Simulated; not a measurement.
# Random wurtzite alloy of AlN and GaN (72 atoms): geometry optimisation

How does random wurtzite alloy of AlN and GaN (72 atoms) relax, and what do bonds, charges and levels look like afterwards?

Calculated with an electronic-structure code; Kohn-Sham DFT, PBE, PAW (set soft_2), plane waves.

## 1. Starting point

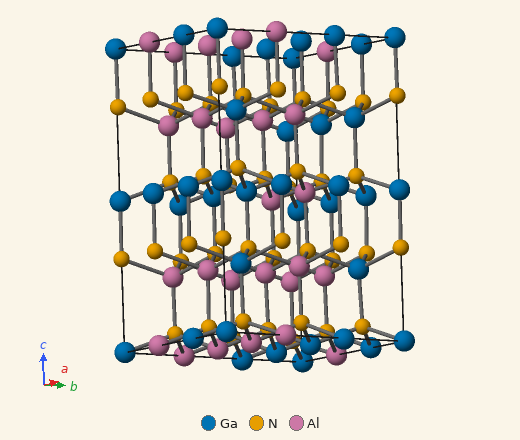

Start, viewed slightly off an axis; gallium blue, nitrogen orange, aluminium pink. Bonds to atoms that aren't drawn are left out. Some periodic images of atoms are drawn too.

The cell holds 72 atoms: 18 Ga, 36 N and 18 Al. Its edges and angles: a = 9.451 Å, b = 9.452 Å, c = 10.167 Å, α = 90.0°, β = 90.0°, γ = 120.0°. It derives from AlN (wurtzite) and GaN, repeated 3×3×2. Wurtzite AlN, 3 x 3 x 2 conventional cells, 18 of 36 Al sites given to Ga at random (x = 0.500), lattice by Vegard's rule (a = 3.151 Å, c = 5.083 Å); not relaxed, displaced by a Gaussian of 0.02 Å.

Coordinates:

```xyz
72
Lattice="9.4515 0.0000 0.0000 -4.7257 8.1852 0.0000 0.0000 0.0000 10.1670" Properties=species:S:1:pos:R:3 pbc="T T T"
Ga    0.0067    0.0173    0.0108
N    -0.0149    1.8425    0.6163
Al   -0.0002    1.8184    2.5226
N     9.4134    0.0129    3.1425
Ga    0.0060    0.0132    5.0746
N    -0.0258    1.8372    5.7001
Al   -0.0129    1.8332    7.5972
N     0.0060    0.0386    8.2281
Al    7.8557    2.7534    0.0046
N    -1.6196    4.5205    0.6145
Al   -1.5935    4.5398    2.5265
N     7.8592    2.7385    3.1617
Ga   -1.5796    2.7646    5.0474
N    -1.5795    4.5409    5.7074
Al   -1.5998    4.5192    7.6244
N     7.8641    2.7418    8.2305
Ga    6.2738    5.4429   10.1400
N    -3.1470    7.2651    0.5951
Al   -3.1697    7.2793    2.5804
N     6.2805    5.4398    3.1475
Ga    6.2572    5.4343    5.1097
N    -3.1461    7.2741    5.7182
Ga   -3.1241    7.2858    7.6159
N    -3.1515    5.4868    8.2085
Al    3.1822    0.0086    0.0056
N     3.1736    1.8231    0.6065
Al    3.1488    1.8585    2.5232
N    -1.5948    8.1756    3.1727
Ga   -1.5630    8.1694    5.1043
N     3.1679    1.7954    5.6767
Al    3.1596    1.8172    7.6155
N     3.1355    0.0002    8.2586
Al    1.6109    2.7223   10.1609
N     1.5744    4.5695    0.6264
Al    1.5860    4.5209    2.5324
N     1.5690    2.7570    3.1842
Ga    1.5942    2.7470    5.1055
N     1.5946    4.6016    5.6924
Al    1.6151    4.5802    7.6444
N     1.5858    2.7479    8.2069
Ga   -0.0345    5.4547   10.1554
N    -0.0010    7.2752    0.6624
Al   -0.0135    7.2534    2.5425
N    -0.0142    5.4556    3.1490
Al   -0.0044    5.4478    5.0861
N    -0.0305    7.2704    5.7115
Ga    0.0066    7.2982    7.6132
N     0.0199    5.4817    8.2299
Ga    6.3202    0.0281    0.0183
N     6.3146    1.8430    0.5802
Ga    6.3150    1.8206    2.5249
N     1.5996    8.1700    3.1730
Ga    6.2943    0.0311    5.1102
N     6.2602    1.8485    5.7223
Ga    6.3529    1.8053    7.6609
N     6.3019    0.0287    8.2397
Al    4.7183    2.7259   10.1492
N     4.7160    4.5486    0.6361
Al    4.7080    4.5304    2.5330
N     4.7390    2.7224    3.1413
Ga    4.7137    2.7227    5.0512
N     4.7297    4.5689    5.7044
Al    4.7079    4.5418    7.6138
N     4.7162    2.7138    8.2526
Ga    3.1406    5.4554    0.0162
N     3.1535    7.3351    0.6101
Ga    3.1482    7.2558    2.5359
N     3.1694    5.4484    3.1520
Al    3.1786    5.4097    5.1126
N     3.1759    7.2692    5.6579
Ga    3.1413    7.2820    7.6124
N     3.1319    5.4488    8.2382
```

Before any run, some limits are plain. The host structure and its lattice constant were typed by rule, without a check against the phase diagram. The Brillouin zone is sampled at Γ only, in a cell whose shortest periodic width is 8 Å.

## 2. Single point at the start

The forces at the start show how far the geometry lies from a minimum of this functional.

Input file input.yaml:

```yaml
crystal:
  lattice:
    - [9.4515, 0.0, 0.0]
    - [-4.72575, 8.18524, 0.0]
    - [0.0, 0.0, 10.167]
  atoms:
    - { symbol: Ga, position: [0.00176, 0.00211, 0.00106] }
    - { symbol: "N", position: [0.11097, 0.2251, 0.06062] }
    - { symbol: Al, position: [0.11106, 0.22216, 0.24812] }
    - { symbol: "N", position: [0.99676, 0.00158, 0.30909] }
    [... 62 atom lines left out ...]
    - { symbol: Ga, position: [0.77632, 0.88645, 0.24942] }
    - { symbol: "N", position: [0.66815, 0.66564, 0.31002] }
    - { symbol: Al, position: [0.66676, 0.66091, 0.50286] }
    - { symbol: "N", position: [0.78007, 0.88809, 0.5565] }
    - { symbol: Ga, position: [0.77718, 0.88965, 0.74874] }
    - { symbol: "N", position: [0.66421, 0.66569, 0.81029] }
kpoints:
  mp_grid: { grid: [1, 1, 1] }
hamiltonian:
  xc: pbe
scf:
  occupations: { method: fermi_dirac, width: 0.05 }
output:
  forces: true
  stress: true
  populations: true
  dos:
    method: { smearing: { sigma: 0.15 } }
    de: 0.1
    projected: { site_lists: { Al: [Al], Ga: [Ga], "N": ["N"] } }
  eigenvalues: true
```

Started as:

```bash
$ dft run input.yaml --threads 4 --pin off --max-ram 8192MiB --backend cpu --events-out ev --progress --plain --runs-dir out
```

Numbers of over 12 decimals in the logs are rounded to 6 here.

Output:

```text
Engine: dft, aarch64-unknown-linux-gnu
Pseudopotentials: kind: paw
Pseudopotential: Ga, paw, valence charge 13, recommended cutoff 420 eV (normal), Ga.paw
Pseudopotential: N, paw, valence charge 5, recommended cutoff 420 eV (normal), N.paw
Pseudopotential: Al, paw, valence charge 3, recommended cutoff 420 eV (normal), Al.paw
[... 5 lines on functional and potentials left out ...]
Crystal: 72 atoms, lattice volume = 786.548 Å³
Basis set: ecut = 420 eV, 15357 PW (Γ), exchange–correlation on 128×128×144 points (8 copies of the dense FFT grid, shifted against one another)
Bands: 306, of which v1, the nominal top of the filled ones, is band 234 counted from 1 (233 counted from 0)
Symmetry: 1 space group operations
Space group: P1 (ITA 1), of the structure as read, at distance tolerance 9.2e-5 Å
k-points: 1
[... 7 lines on functional and potentials left out ...]
Initial density: superposition of atomic densities (neutral atoms: chi_scale 0, normalization atom), corrected by the library's trained network
Initial wavefunctions: pseudopotential atomic-orbital guess
Functional: x = pbe(κ = 0.804, μ = 0.219515), c = pbe(β = 0.066725)
SCF iter   1: F=—  HF=-91652.464281 eV  |F-HF|=—  |Δ(HF+E_count)|=         —  Δρ=4.90e-3  dr2=2.00e-1  ethr=1.77e-3  ⟨swp⟩=5.0  Hψ=1104  notcnv=0  defer=49
preconditioner: auto → Resta (q_TF=auto, 2.502 Å⁻¹)  ε∞=4.4  [insulator: Δε(μ)=2.924 eV  Ē_g=15.593 eV  σ=0.050 eV  W_gap=1.00  n_scr=212 (ndim 8)  ℏωp=28.6 eV  f_vac=0.000  D(μ)=0.00/eV (n_scr^D=0)  ε∞_Penn≈4.4]
SCF iter   2: F=—  HF=-91652.420722 eV  |F-HF|=—  |Δ(HF+E_count)|=   4.36e-2  Δρ=1.99e-3  dr2=2.23e-2  ethr=4.27e-5  ⟨swp⟩=2.0  Hψ=582  notcnv=0  defer=64
SCF iter   3: F=—  HF=-91652.421082 eV  |F-HF|=—  |Δ(HF+E_count)|=   3.60e-4  Δρ=9.29e-4  dr2=6.16e-3  ethr=4.76e-6  ⟨swp⟩=1.0  Hψ=240  notcnv=0  defer=64
SCF iter   4: F=—  HF=-91652.421932 eV  |F-HF|=—  |Δ(HF+E_count)|=   8.49e-4  Δρ=2.16e-4  dr2=3.33e-4  ethr=1.32e-6  ⟨swp⟩=2.0  Hψ=348  notcnv=0  defer=64
SCF iter   5: F=—  HF=-91652.421926 eV  |F-HF|=—  |Δ(HF+E_count)|=   5.56e-6  Δρ=1.01e-4  dr2=6.09e-5  ethr=7.12e-8  ⟨swp⟩=2.0  Hψ=474  notcnv=0  defer=64
SCF iter   6: F=—  HF=-91652.420333 eV  |F-HF|=—  |Δ(HF+E_count)|=   1.59e-3  Δρ=3.46e-5  dr2=9.74e-6  ethr=1.30e-8  ⟨swp⟩=2.0  Hψ=540  notcnv=0  defer=66
SCF iter   7: F=—  HF=-91652.420336 eV  |F-HF|=—  |Δ(HF+E_count)|=   2.79e-6  Δρ=1.16e-5  dr2=9.66e-7  ethr=2.08e-9  ⟨swp⟩=2.0  Hψ=474  notcnv=0  defer=66
SCF iter   8: F=-91652.420336 eV  HF=-91652.420336 eV  |F-HF|=2.71e-8  |Δ(HF+E_count)|=   3.57e-7  Δρ=2.71e-6  dr2=6.18e-8  ethr=2.14e-11  ⟨swp⟩=12.0  Hψ=1914  notcnv=0
SCF 1 converged in 8 iterations: F = -91652.420336 eV  dr2 = 6.18e-8
  greatest PAW one-centre occupation: 0.995 electrons in one spin orbital (limit 2), on the Ga atom at site 22 (counted from 0), in its partial waves of l = 2
SCF converged after 8 iterations
Free energy (F): -91652.420336 eV
Harris-Foulkes:  -91652.420336 eV  (|F-HF|=2.71e-8)
Internal energy: -91652.420336 eV  (E = F + TS)
E sigma→0 (E₀):  -91652.420336 eV
Fermi energy:    10.090207 eV
--- Per-component energies (eV) ---
  E_band       = 73.721776
  E_kinetic    = 7338.999377
  E_local      = -48876.246177  (includes V_loc(G=0)·N_el)
  E_nonlocal   = 9536.380134
  E_hartree    = 22366.855217
  E_xc         = -4153.320591
  E_vxc        = -4361.140231  (∫ρ·V_xc dr)
  E_paw        = -48883.775416  (= ΣΔE_a)
  E_vpaw       = -8297.983741  (= ΣTr[D̂ρ^β])
  E_aug_tail   = 0.002213  (compensation charges beyond the density's cutoff)
  E_ewald      = -28981.315091
  E_smearing   = -0.000000  (= −TS)
  E_closure    = 0.000000  (closes the sum)
  Σ components = -91652.420336   (vs F -91652.420336, Δ=0.00e0)
--- Forces (eV/Å), atoms counted from 1 ---
  atom   1  Ga     0.31608210     0.01199315    -0.47497612
  atom   2  N      0.44192569     1.13140178     0.15277635
  atom   3  Al    -0.15986307     0.16450906     0.46498502
  atom   4  N      1.46426994     0.54279214    -0.55341884
  atom   5  Ga     0.03029445     0.02770954    -0.00731614
  atom   6  N      0.43374241     0.09093418     0.65163968
  atom   7  Al     0.27480500     0.09203919     0.48366130
  atom   8  N     -0.20364787     0.47366971    -0.25962959
  atom   9  Al     0.48670782    -0.41555825    -0.23725570
  atom  10  N      0.43290533    -0.37780396     0.46441794
  atom  11  Al    -0.01297616     0.35553507     0.42009880
  atom  12  N      1.14133172     0.36328344    -1.28895277
  atom  13  Ga    -0.36763794    -0.61154387     0.61379909
  atom  14  N      0.72319695     0.80379807     0.58628413
[...]
atom  71  Ga     0.50784466     0.09979308    -0.12678511
  atom  72  N      0.74479666    -0.39497519    -0.43504538
  max |Σ_I F_I| component: 2.58e-4 eV/Å
--- Stress (GPa, compression-positive) ---
        5.890772       0.247748       0.190747
        0.247750       5.826943      -0.278331
        0.190744      -0.278350       4.814488
  P = ⅓ Tr σ = 5.5107 GPa (55.107 kbar)
--- Band table (eV) ---
  k-point 0: bands = ["-7.1181", "-6.5748", "-6.5229", "-6.3813", [... 290 levels ...], "17.6800", "17.7471", "17.7631", "17.8507", "17.9258", "17.9469", "18.0000", "18.0789", "18.0988", "18.1701", "18.4258", "18.4882"]
--- Löwdin populations: 72 sites ---
  site symbol       q [e]
     0     Ga     12.2263
     1      N      5.9614
     2     Al      1.8844
[...]
71      N      5.9078
  spilling = 0.003926 (of n_electrons = 468.000000)
```

It took 20 s on 4 threads of Arm Neoverse N1, shared host; peak memory 1 GiB.

The column dr2 measures how far the density is from self-consistency, as an energy; F and HF (Harris–Foulkes) agree once it is small.

Read from the output:

```
free energy                                      : -91652.4203 eV
free energy per atom                             : -1272.9503 eV/atom
SCF cycles                                       : 8
pressure                                         : 5.511 GPa
r.m.s. force component                           : 0.5859 eV/Å
longest force                                    : 1.812 eV/Å
Fermi energy                                     : 10.09 eV
gap (highest filled to lowest empty level) : 2.896 eV
spilling of the projection                       : 0.003926
```

The r.m.s. force component of 0.59 eV/Å and the pressure of 5.5 GPa set the starting point.

Length of the force by element:

| element | coordination | atoms | mean length of the force (eV/Å) | spread | least | most |
| --- | --- | --- | --- | --- | --- | --- |
| Al | all | 18 | 0.717 | 0.317 | 0.191 | 1.53 |
| Ga | all | 18 | 0.635 | 0.368 | 0.0417 | 1.50 |
| N | all | 36 | 1.14 | 0.441 | 0.272 | 1.81 |

## 3. Relaxation

The atoms are relaxed in the fixed cell, aiming at the force tolerance of the input.

input.yaml, the sections that differ from step 2:

```yaml
output:
  forces: true
relax:
  f_tol: 0.05
  max_steps: 200
# crystal, kpoints, hamiltonian, scf: as in step 2
```

Output:

```text
[...]
Crystal: 72 atoms, lattice volume = 786.548 Å³
Basis set: ecut = 420 eV, 15357 PW (Γ), exchange–correlation on 128×128×144 points (8 copies of the dense FFT grid, shifted against one another)
Bands: 306, of which v1, the nominal top of the filled ones, is band 234 counted from 1 (233 counted from 0)
Symmetry: 1 space group operations
[...]
k-points: 1
[...]
SCF iter   1: F=—  HF=-91652.464280 eV  |F-HF|=—  |Δ(HF+E_count)|=         —  Δρ=4.90e-3  dr2=2.00e-1  ethr=1.77e-3  ⟨swp⟩=5.0  Hψ=1104  notcnv=0  defer=49
[...]
SCF iter   6: F=-91652.420332 eV  HF=-91652.420333 eV  |F-HF|=1.05e-6  |Δ(HF+E_count)|=   1.79e-5  Δρ=3.40e-5  dr2=9.56e-6  ethr=1.31e-8  ⟨swp⟩=4.0  Hψ=782  notcnv=0
SCF 1 converged in 6 iterations: F = -91652.420332 eV  dr2 = 9.56e-6
[...]
relax step   1: F+E_penalty+E_count = -91652.42033184 eV  Δ(F+E_penalty+E_count) = +0.000e0 eV  max|allowed force component| = 1.735e0 eV/Å  Δτ_max = 0.0000 Å  (6 SCF iters, dr2 threshold 6.25e-5 eV, accepted)
[...]
relax step   2: F+E_penalty+E_count = -91653.69103488 eV  Δ(F+E_penalty+E_count) = -1.271e0 eV  max|allowed force component| = 7.838e-1 eV/Å  Δτ_max = 0.0661 Å  (6 SCF iters, dr2 threshold 1.00e-4 eV, accepted)
[...]
relax step   3: F+E_penalty+E_count = -91654.05798050 eV  Δ(F+E_penalty+E_count) = -3.669e-1 eV  max|allowed force component| = 4.379e-2 eV/Å  Δτ_max = 0.0444 Å  (6 SCF iters, dr2 threshold 3.84e-5 eV, accepted)
[...]
relax step   4: F+E_penalty+E_count = -91654.05798140 eV  Δ(F+E_penalty+E_count) = -9.021e-7 eV  max|allowed force component| = 4.378e-2 eV/Å  Δτ_max = 0.0000 Å  (4 SCF iters, accepted)
SCF converged after 4 iterations
Free energy (F): -91654.057981 eV
[...]
Internal energy: -91654.057981 eV  (E = F + TS)
E sigma→0 (E₀):  -91654.057981 eV
Fermi energy:    10.024388 eV
[...]
--- Forces (eV/Å), atoms counted from 1 ---
  atom   1  Ga     0.01872262     0.02273859     0.01294515
  atom   2  N     -0.01894273    -0.02553498    -0.00828866
  atom   3  Al     0.01389210     0.01595220    -0.00459542
  atom   4  N     -0.00158077    -0.00720130     0.00499950
  atom   5  Ga    -0.00788796     0.03189289     0.00160363
  atom   6  N     -0.00790954    -0.02459686     0.00319619
  atom   7  Al     0.01447852     0.02019736     0.02236279
  atom   8  N     -0.01500685    -0.02078344    -0.00582863
  atom   9  Al     0.00785828    -0.00163451     0.00415728
  atom  10  N     -0.02510698     0.01168003    -0.02367037
  atom  11  Al     0.00626617     0.00824256     0.00025692
  atom  12  N      0.00275036    -0.01543677     0.02871188
  atom  13  Ga     0.01385213    -0.01502527    -0.00876097
  atom  14  N     -0.02071656     0.01366050    -0.00185664
[...]
atom  71  Ga    -0.00077944    -0.01040992    -0.00083024
  atom  72  N      0.00648388     0.02555615     0.02099270
  max |Σ_I F_I| component: 1.31e-4 eV/Å
--- Relaxed structure (4 steps of the walk, 4 accepted, 0 SCFs on fresh bases) ---
  F+E_penalty+E_count = -91654.05798140 eV   max|allowed force component| = 4.378e-2 eV/Å
  atoms:
    - { symbol: Ga, position: [0.0025784, 0.00256149, 0.000216946] }
    - { symbol: N, position: [0.114784, 0.229078, 0.060977] }
    - { symbol: Al, position: [0.113566, 0.224552, 0.247899] }
    - { symbol: N, position: [1.006683, 0.0045732, 0.305050] }
[...]
- { symbol: N, position: [0.663215, 0.661231, 0.806426] }
```

Elapsed: 37 s, on 4 threads; peak memory 1 GiB; 2.3 min of CPU time.

Relaxation path:

| step | energy less that of the first step (eV) | largest force component (eV/Å) |
| --- | --- | --- |
| 1 | 0.0000 | 1.7353 |
| 2 | -1.2707 | 0.7838 |
| 3 | -1.6376 | 0.0438 |
| 4 | -1.6376 | 0.0438 |

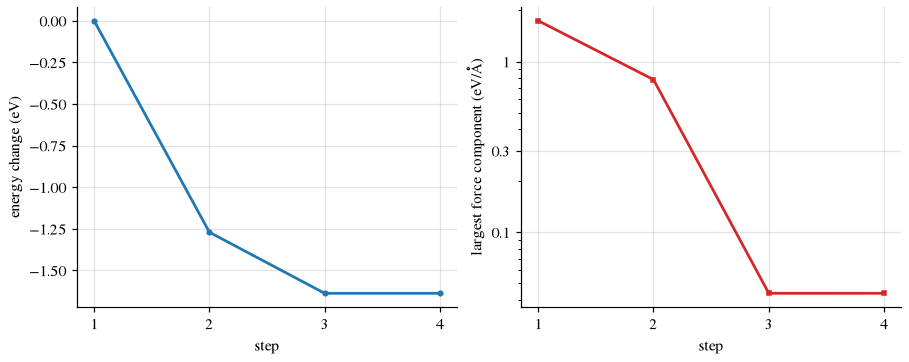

Energy and largest force along the relaxation.

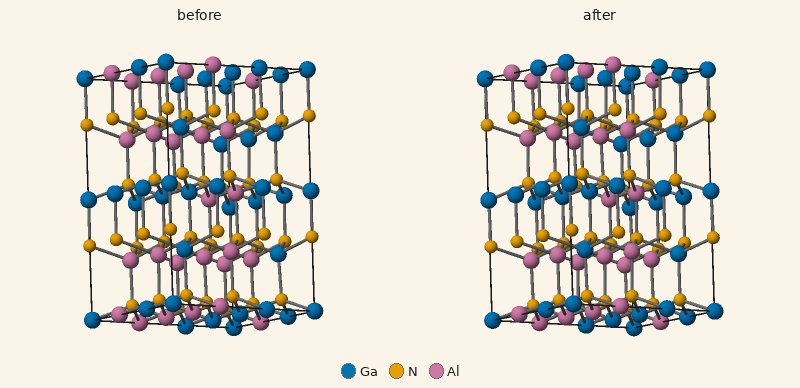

The structure before and after the relaxation, drawn at the same scale. Bonds to atoms that aren't drawn are left out.

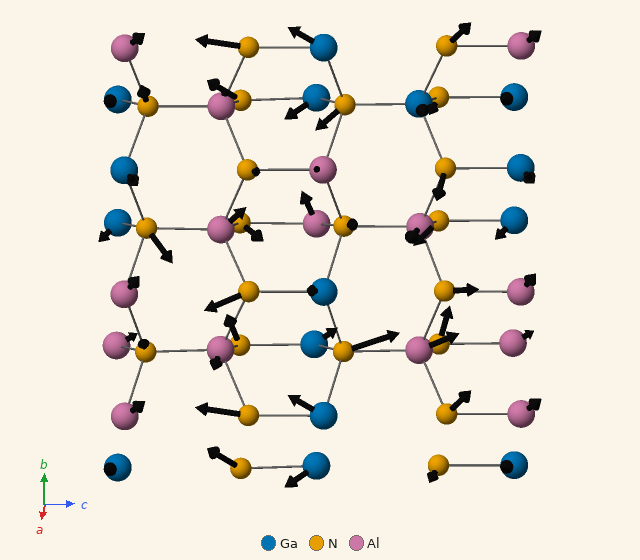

Displacements in the relaxation, exaggerated; the longest in the cell stands for 0.10 Å. Drawn is a slice 4 Å thick, seen along the normal of the bc plane. Bonds to atoms that aren't drawn are left out.

The atoms that moved most (Å):

| atom | dx | dy | dz | length |
| --- | --- | --- | --- | --- |
| N30 | -0.024 | 0.024 | 0.096 | 0.102 |
| N28 | 0.018 | 0.024 | -0.089 | 0.094 |
| N4 | 0.080 | 0.024 | -0.041 | 0.093 |
| N52 | -0.066 | 0.007 | -0.061 | 0.090 |
| N36 | 0.008 | -0.030 | -0.075 | 0.081 |
| N34 | -0.001 | -0.065 | 0.041 | 0.077 |
| N12 | 0.059 | 0.016 | -0.044 | 0.075 |
| Ga55 | -0.054 | 0.047 | -0.015 | 0.073 |

The relaxation changed the energy by -22.7 meV/atom, and atoms moved by 0.053 Å r.m.s., 0.10 Å at most.

(Continued in part 2 of 2.)

[Logs are printed without paths, hosts, clocks, repeated set-up lines and the standing remarks that a program may print on its own settings, such as how far it seeks lower states.]

[Hosts, paths, dates, database ids (printed as entryN), source tags and the programs' standing remarks are cut or masked in the printed files.]
